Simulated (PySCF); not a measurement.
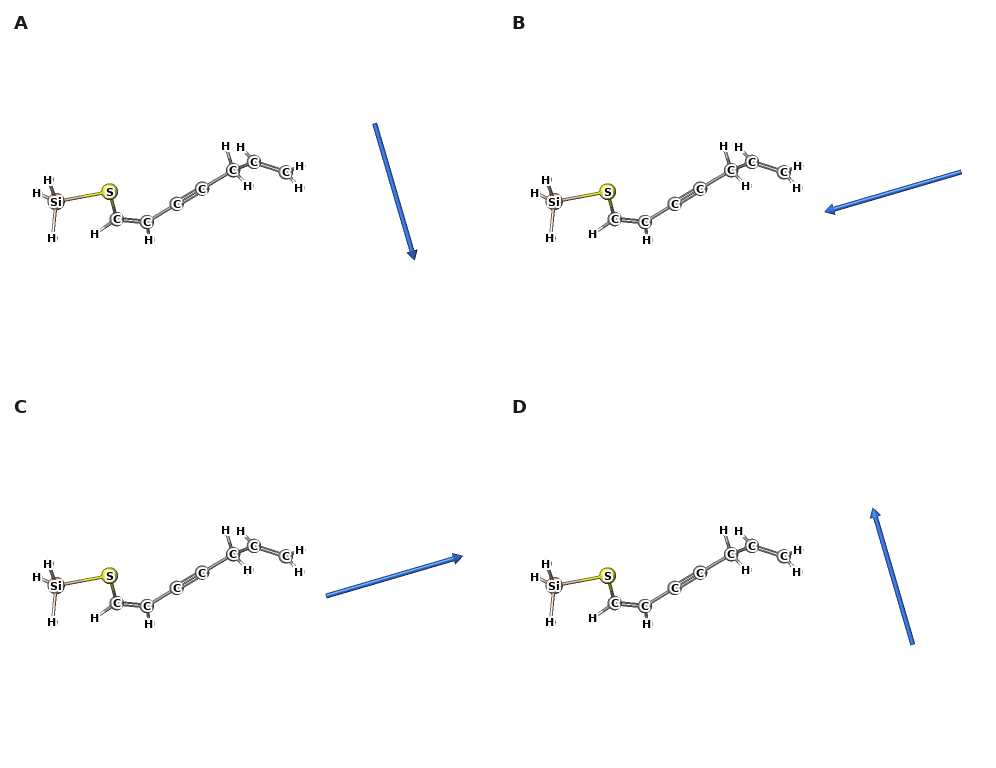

The same molecule four times, each with an arrow. Computed geometry: GFN2-xTB optimisation. No frequency run is at hand to confirm it as a minimum. Properties computed with PBE0/pcSseg-1, gas phase (PySCF 2.14.0).

Question: Which arrow points along the dipole moment, from the negative to the positive end?

Answer: B. The dipole moment is 1.09 D.

The geometry is semi-empirical. Around Si such bond lengths and angles can be off by a tenth of an ångström or more and by several degrees, and values that hang on the shape move with them.

Cost: the PBE0/pcSseg-1 NMR shielding run behind this (19 atoms in its input) needed 80 s of wall time on one thread of Arm Neoverse N1, with a peak memory of 0.89 GiB. The host was shared with other jobs, which can slow a run.
